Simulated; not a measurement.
# Sr on Fe(100): the work function

The potential energy of an electron, averaged over planes parallel to the surface, for a clean slab of Fe(100) and one with Sr on its upper face (PBEsol). Zero is each slab's Fermi level.

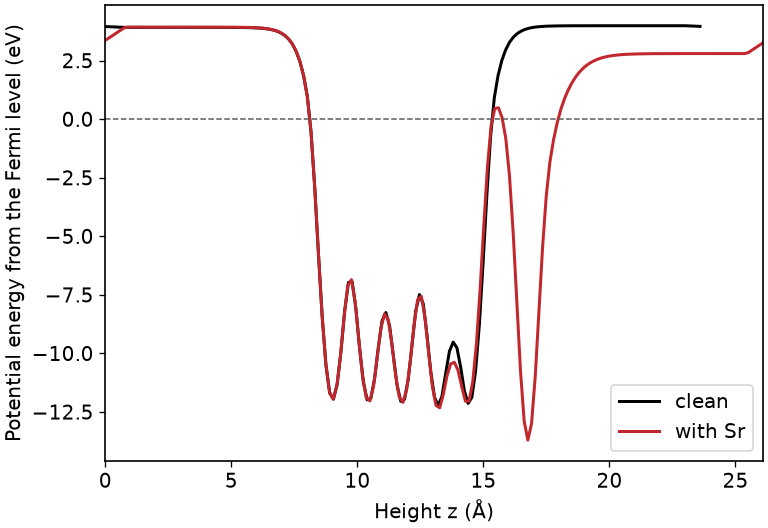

There is one Sr atom to 16.5 Å² of surface. Sr lowers the work function of the covered face from 3.99 to 2.80 eV; the bare lower face of the same slab stays at 3.93 eV. A drop means that the layer carries a dipole with its positive end outwards, of 0.11 e Å for each adsorbate. The slopes at the cell's edges are the counter-step of the dipole correction.

Unless a measurement is named, the values are calculated.

What the underlying runs cost (PBEsol, spin-polarised, cutoff 420 eV), all on 4 threads of Arm Neoverse V1, shared host:

| run | formula | atoms | k-mesh | wall time |
| --- | --- | --- | --- | --- |
| relaxation of atoms | Fe | 5 | 10×10×1 | 70 s |
| relaxation of atoms and DOS | SrFe10 | 22 | 5×5×1 | 18 min |
